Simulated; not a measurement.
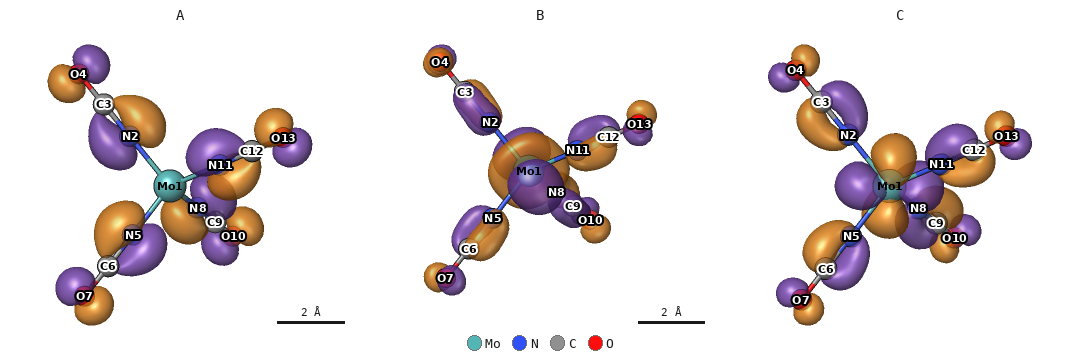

*C4MoN4O4. Three frontier orbitals at ±0.1 Å⁻³ᐟ² (orange and purple are the two phases), in no order.*

Geometry: PBE-D4/def2-SVP; core potentials replace the inner electrons of Mo.

Method: RKS PBE0-D4/def2-TZVP.

Input

```
crystal:
  periodic: [false, false, false]
  atoms:
    - {symbol: Mo, position_ang: [-0.001112, 0.000484, -0.000805]}
    - {symbol: N, position_ang: [0.830734, -1.468687, 0.896480]}
    - {symbol: C, position_ang: [1.359152, -2.400721, 1.485999]}
    - {symbol: O, position_ang: [1.867221, -3.297418, 2.064933]}
    - {symbol: N, position_ang: [1.102793, 1.476676, 0.507048]}
    - {symbol: C, position_ang: [1.823373, 2.412619, 0.823623]}
    - {symbol: O, position_ang: [2.527619, 3.313192, 1.124214]}
    - {symbol: N, position_ang: [-0.098665, 0.183992, -1.901636]}
    - {symbol: C, position_ang: [-0.169580, 0.317667, -3.115129]}
    - {symbol: O, position_ang: [-0.243272, 0.455952, -4.286793]}
    - {symbol: N, position_ang: [-1.837531, -0.190527, 0.496464]}
    - {symbol: C, position_ang: [-3.012393, -0.329835, 0.805887]}
    - {symbol: O, position_ang: [-4.148349, -0.473402, 1.099714]}
basis:
  gaussian: {orbitals: def2-TZVP, initial_orbitals: start.molden}
hamiltonian: {xc: pbe0, dispersion: d4}
scf: {omitted_lower_state_checks: [starts]}
output: {orbitals: {seedname: orbitals}}
```

Launched as:

```sh
dft run in.yaml --threads 4 --pin off --events-out ev --progress --plain --max-ram 6963MiB
```

Q: Which picture is the HOMO−1, the HOMO and the LUMO?

A: A is the HOMO−1 (−9.11 eV). Its weight (Hirshfeld) is mainly on N2 (about 15 %), N5 (about 15 %), N8 (about 15 %), N11 (about 15 %), O4 (about 10 %), O7 (about 10 %), O10 (about 10 %) and O13 (about 10 %); largely a combination of lone pairs on N2, N5, N8, N11, O4, O7, O10 and O13. B is the HOMO (−6.04 eV). It lies mainly on Mo1 (about 55 %). C is the LUMO (−4.39 eV). By Hirshfeld shares it lies mainly on Mo1 (about 50 %).

Q: What is the HOMO–LUMO gap?

A: 1.65 eV between the orbital energies.

Run time: the PBE0-D4/def2-TZVP single point behind this (13 atoms in its input) needed 37 s of wall time on 4 threads of Intel Xeon Platinum 8259CL. The host was shared, so the time is rough. The program was a development build.
